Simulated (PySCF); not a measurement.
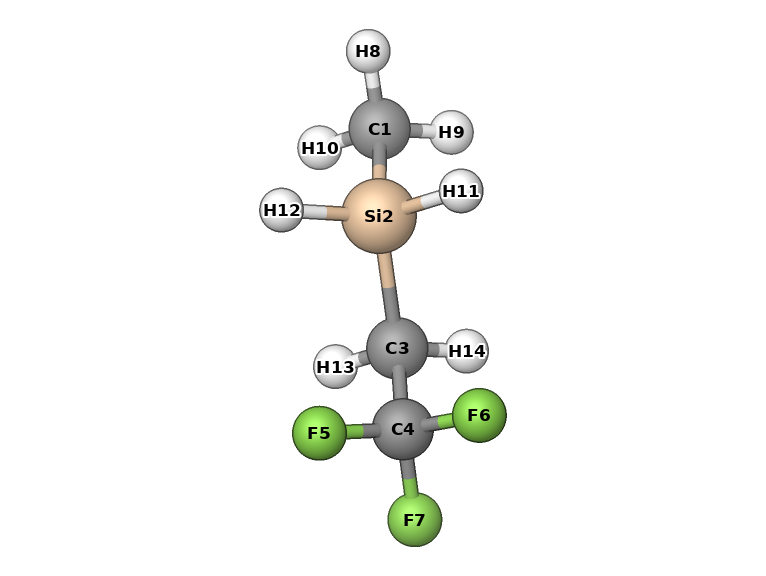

Computed geometry: PBE0-D3(BJ)/def2-SVP optimisation. No frequency run is at hand to confirm it as a minimum. Method: B3LYP/pcJ-1 indirect spin-spin coupling, non-relativistic, gas phase (PySCF 2.14.0). Isotopes: 13C, 19F, 1H, 29Si.

Give the spin–spin coupling constants of these pairs, with the number of bonds between them: C1/Si2, Si2/H13, Si2/C4, C3/F5, F5/H14, F6/H13, F7/H13.

```json
{"pair": "C1, Si2", "bonds apart": "1", "J (Hz)": "−51.7"}
{"pair": "Si2, H13", "bonds apart": "2", "J (Hz)": "6.7"}
{"pair": "Si2, C4", "bonds apart": "2", "J (Hz)": "2.0"}
{"pair": "C3, F5", "bonds apart": "2", "J (Hz)": "40.4"}
{"pair": "F5, H14", "bonds apart": "3", "J (Hz)": "33.1"}
{"pair": "F6, H13", "bonds apart": "3", "J (Hz)": "32.6"}
{"pair": "F7, H13", "bonds apart": "3", "J (Hz)": "3.8"}
```

Density functionals are unreliable for couplings to fluorine, so those rows may be far off.

Run time: the B3LYP/pcJ-1 indirect spin-spin coupling run behind this (14 atoms in its input) took 2.2 min of wall time on one thread of Arm Neoverse N1, with a peak memory of 1 GiB. The host was shared, so the time is rough.
